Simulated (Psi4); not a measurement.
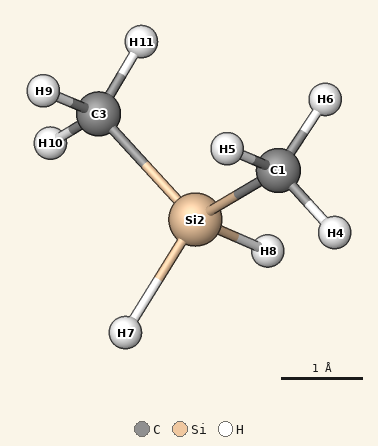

*The structure (ball-and-stick view, seen at a tilt; atoms are numbered from 1 in the order of the input).*

Bond lengths as drawn: C–H 1.09 Å, C–Si 1.87 Å and H–Si 1.49 to 1.72 Å.

Run report: C2H8Si, single-point calculation

C2H8Si, SMILES C[SiH2]C, computed with PBE/def2-SVP, RKS, dispersion D3(BJ) (Psi4 1.11).

## Input (run.py)
```python
import psi4

psi4.set_memory('1600 MB')
psi4.set_num_threads(1)
psi4.set_output_file('c2h8si.out', False)

mol = psi4.geometry("""
0 1
C     -2.03258186     2.08597985    -0.91825761
Si    -0.63229480    -0.97613236     0.16568930
C      2.49671371    -0.48310281     1.74039808
H     -3.85730141     1.78305675    -1.83458581
H     -0.78819721     3.02592963    -2.27243535
H     -2.32492249     3.36664725     0.67534843
H     -0.26437268    -2.95590960    -2.37368499
H     -2.40088948    -2.23487893     1.96262987
H      3.84144283     0.40034415     0.44536876
H      3.30173704    -2.27777572     2.36722023
H      2.30433960     0.74049485     3.39315255
units bohr
symmetry c1
""")

e = psi4.energy('pbe-d3bj/def2-SVP', molecule=mol)
print('E =', round(e, 9))
```

Run on 1 thread of Intel Xeon @ 2.50GHz (Skylake/Cascade Lake), 176 GiB of memory available, shared host.

Command:
```bash
python run.py
```

## What the program printed
```
Psi4 1.11 release

   => Loading Basis Set <=

    Name: DEF2-SVP
    Role: ORBITAL
    Keyword: BASIS

   => PBE-D3(BJ): Empirical Dispersion <=

        s6 =       1.000000
        s8 =       0.787500
        a1 =       0.428900
        a2 =       4.440700

         ---------------------------------------------------------
                                   SCF
                              RKS Reference
                        1 Threads,   1525 MiB Core
         ---------------------------------------------------------

  ==> Geometry <==

    Molecular point group: c1
    Full point group: C1

    Geometry (in Bohr), charge = 0, multiplicity = 1:

       Center              X                  Y                   Z               Mass
    ------------   -----------------  -----------------  -----------------  -----------------
         C           -1.827554941680     2.189449861392    -1.199450155376    12.000000000000
         SI          -0.427267881680    -0.872662348608    -0.115503245376    27.976926534650
         C            2.701740628320    -0.379632798608     1.459205534624    12.000000000000
         H           -3.652274491680     1.886526761392    -2.115778355376     1.007825032230
         H           -0.583170291680     3.129399641392    -2.553627895376     1.007825032230
         H           -2.119895571680     3.470117261392     0.394155884624     1.007825032230
         H           -0.059345761680    -2.852439588608    -2.654877535376     1.007825032230
         H           -2.195862561680    -2.131408918608     1.681437324624     1.007825032230
         H            4.046469748320     0.503814161392     0.164176214624     1.007825032230
         H            3.506763958320    -2.174305708608     2.086027684624     1.007825032230
         H            2.509366518320     0.843964861392     3.111960004624     1.007825032230

  Running in c1 symmetry.

  Rotational constants: A =      0.54579  B =      0.19583  C =      0.16220 [cm^-1]
  Rotational constants: A =  16362.31754  B =   5870.92295  C =   4862.63617 [MHz]
  Nuclear repulsion =  113.312542636022215

  Charge       = 0
  Multiplicity = 1
  Electrons    = 34
  Nalpha       = 17
  Nbeta        = 17

  ==> Algorithm <==

  SCF Algorithm Type is DF.
  DIIS enabled.
  MOM disabled.
  Fractional occupation disabled.
  Guess Type is SAD.
  Energy threshold   = 1.00e-06
  Density threshold  = 1.00e-06
  Integral threshold = 1.00e-12

  ==> Primary Basis <==

  Basis Set: DEF2-SVP
    Blend: DEF2-SVP
    Number of shells: 44
    Number of basis functions: 86
    Number of Cartesian functions: 89
    Spherical Harmonics?: true
    Max angular momentum: 2

  ==> DFT Potential <==

   => LibXC <=

    Version 7.1.2

   => Composite Functional: PBE-D3BJ2B <=

    PBE GGA Exchange-Correlation Functional

    Deriv               =              1
    GGA                 =           TRUE
    Meta                =          FALSE

    Exchange Hybrid     =          FALSE
    MP2 Hybrid          =          FALSE

   => Exchange Functionals <=

    1.0000     XC_GGA_X_PBE

   => Correlation Functionals <=

    1.0000     XC_GGA_C_PBE

   => LibXC Density Thresholds  <==

    XC_GGA_C_PBE:  1.00E-12
    XC_GGA_X_PBE:  1.00E-15

   => Molecular Quadrature <=

    Radial Scheme          =       TREUTLER
    Pruning Scheme         =           NONE
    Nuclear Scheme         =       TREUTLER

    Blocking Scheme        =         OCTREE
    BS radius alpha        =              1
    Pruning alpha          =              1
    Radial Points          =             75
    Spherical Points       =            302
    Total Points           =         237164
    Total Blocks           =           1806
    Max Points             =            256
    Max Functions          =             86
    Weights Tolerance      =       1.00E-15

   => Loading Basis Set <=

    Name: (DEF2-SVP AUX)
    Role: JKFIT
    Keyword: DF_BASIS_SCF

  ==> Integral Setup <==

  DFHelper Memory: AOs need 0.026 GiB; user supplied 0.636 GiB.
  SCF_SUBTYPE=INCORE selected. In-core MEM_DF algorithm will be used.
  Using in-core AOs.

  ==> MemDFJK: Density-Fitted J/K Matrices <==

    J tasked:                   Yes
    K tasked:                    No
    wK tasked:                   No
    Memory [MiB]:               651
    Algorithm:                 Core
    Schwarz Cutoff:           1E-12
    Mask sparsity (%):       0.4867
    Fitting Condition:        1E-10

   => Auxiliary Basis Set <=

  Basis Set: (DEF2-SVP AUX)
    Blend: DEF2-UNIVERSAL-JKFIT
    Number of shells: 136
    Number of basis functions: 422
    Number of Cartesian functions: 493
    Spherical Harmonics?: true
    Max angular momentum: 4

  Cached 100.0% of DFT collocation blocks in 0.481 [GiB].

  Minimum eigenvalue in the overlap matrix is 6.3485802573E-03.
  Reciprocal condition number of the overlap matrix is 1.1369732349E-03.
    Using symmetric orthogonalization.

  ==> Pre-Iterations <==

  SCF Guess: Superposition of Atomic Densities via on-the-fly atomic UHF (no occupation information).

   -------------------------
    Irrep   Nso     Nmo
   -------------------------
     A         86      86
   -------------------------
    Total      86      86
   -------------------------

  ==> Iterations <==

                           Total Energy        Delta E     RMS |[F,P]|

   @DF-RKS iter SAD:  -369.50358178453160   -3.69504e+02   0.00000e+00
   @DF-RKS iter   1:  -369.54301831794425   -3.94365e-02   1.17386e-02 DIIS/ADIIS
   @DF-RKS iter   2:  -368.80506923908541    7.37949e-01   1.61378e-02 DIIS/ADIIS
   @DF-RKS iter   3:  -370.08909576967955   -1.28403e+00   1.04762e-03 DIIS/ADIIS
   @DF-RKS iter   4:  -370.09473010024362   -5.63433e-03   4.78424e-04 DIIS/ADIIS
   @DF-RKS iter   5:  -370.09605821861004   -1.32812e-03   6.69042e-05 DIIS
   @DF-RKS iter   6:  -370.09607814762086   -1.99290e-05   2.52993e-05 DIIS
   @DF-RKS iter   7:  -370.09608173328843   -3.58567e-06   5.43843e-06 DIIS
   @DF-RKS iter   8:  -370.09608188543098   -1.52143e-07   3.35754e-07 DIIS
  Energy and wave function converged.

  ==> Post-Iterations <==

   Electrons on quadrature grid:
      Ntotal   =   34.0000227839 ; deviation = 2.278e-05

    Orbital Energies [Eh]
    ---------------------

    Doubly Occupied:

       1A    -65.397124     2A     -9.883257     3A     -9.883219
       4A     -5.049037     5A     -3.464116     6A     -3.463203
       7A     -3.462821     8A     -0.637519     9A     -0.612810
      10A     -0.435525    11A     -0.371733    12A     -0.369321
      13A     -0.352606    14A     -0.352205    15A     -0.279913
      16A     -0.277526    17A     -0.261693

    Virtual:

      18A      0.020991    19A      0.035577    20A      0.038695
      21A      0.069473    22A      0.089668    23A      0.098389
      24A      0.110927    25A      0.111610    26A      0.117526
      27A      0.125108    28A      0.262544    29A      0.300215
      30A      0.310837    31A      0.332439    32A      0.362820
      33A      0.370901    34A      0.491680    35A      0.499200
      36A      0.518046    37A      0.526220    38A      0.528978
      39A      0.560266    40A      0.562201    41A      0.584679
      42A      0.613120    43A      0.621185    44A      0.631929
      45A      0.640847    46A      0.648863    47A      0.654803
      48A      0.750643    49A      0.818085    50A      0.823117
      51A      0.868260    52A      0.876823    53A      1.134791
      54A      1.143525    55A      1.200151    56A      1.237368
      57A      1.465738    58A      1.468567    59A      1.471412
      60A      1.478091    61A      1.575354    62A      1.599962
      63A      1.656405    64A      1.686079    65A      1.708378
      66A      1.731578    67A      1.747876    68A      1.846700
      69A      1.861293    70A      1.869826    71A      1.871165
      72A      1.928516    73A      1.930435    74A      2.065191
      75A      2.180018    76A      2.192669    77A      2.344504
      78A      2.366134    79A      2.376260    80A      2.395845
      81A      2.611881    82A      2.621934    83A      2.837595
      84A      2.838400    85A      2.840654    86A      2.864787

    Final Occupation by Irrep:
              A
    DOCC [    17 ]
    NA   [    17 ]
    NB   [    17 ]

  @DF-RKS Final Energy:  -370.09608188543098

   => Energetics <=

    Nuclear Repulsion Energy =            113.3125426360222150
    One-Electron Energy =                -733.2319542787502087
    Two-Electron Energy =                 284.2321448594299227
    DFT Exchange-Correlation Energy =     -34.4018084128451349
    Empirical Dispersion Energy =          -0.0070066892878589
    VV10 Nonlocal Energy =                  0.0000000000000000
    Total Energy =                       -370.0960818854309764

Computation Completed

Properties will be evaluated at   0.000000,   0.000000,   0.000000 [a0]

Properties computed using the SCF density matrix

 Multipole Moments:

 ------------------------------------------------------------------------------------
     Multipole            Electronic (a.u.)      Nuclear  (a.u.)        Total (a.u.)
 ------------------------------------------------------------------------------------

 L = 1.  Multiply by 2.5417464519 to convert [e a0] to [Debye]
 Dipole X            :         -0.5828199            0.7154153            0.1325954
 Dipole Y            :         -0.9197492            1.3172980            0.3975488
 Dipole Z            :          0.1028843            0.0549602            0.1578445
 Magnitude           :                                                    0.4478186

 ------------------------------------------------------------------------------------

	total time  =         14 seconds =       0.23 minutes
```

## Standard output
```
E = -370.096081885
```

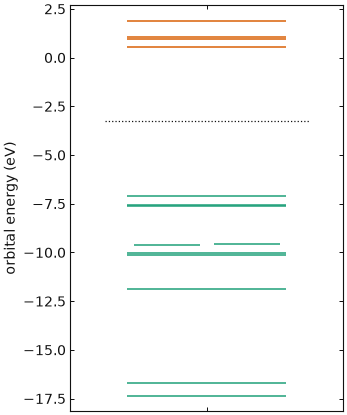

*Orbital energies near the frontier; the dotted line parts filled from empty levels, and levels within 0.02 eV of each other stand side by side.*

Highest filled −7.12 eV, lowest empty 0.57 eV, 7.69 eV apart.

## Key numbers

```json
{"quantity": "outcome", "value": "converged"}
{"quantity": "total energy", "value": "−370.096082 hartree"}
{"quantity": "dispersion energy", "value": "−0.007007 hartree"}
{"quantity": "basis functions", "value": "86"}
{"quantity": "HOMO", "value": "−7.12 eV"}
{"quantity": "LUMO", "value": "0.57 eV"}
{"quantity": "dipole moment", "value": "1.14 D"}
{"quantity": "wall time", "value": "17 s"}
{"quantity": "peak memory", "value": "0.74 GiB"}
```
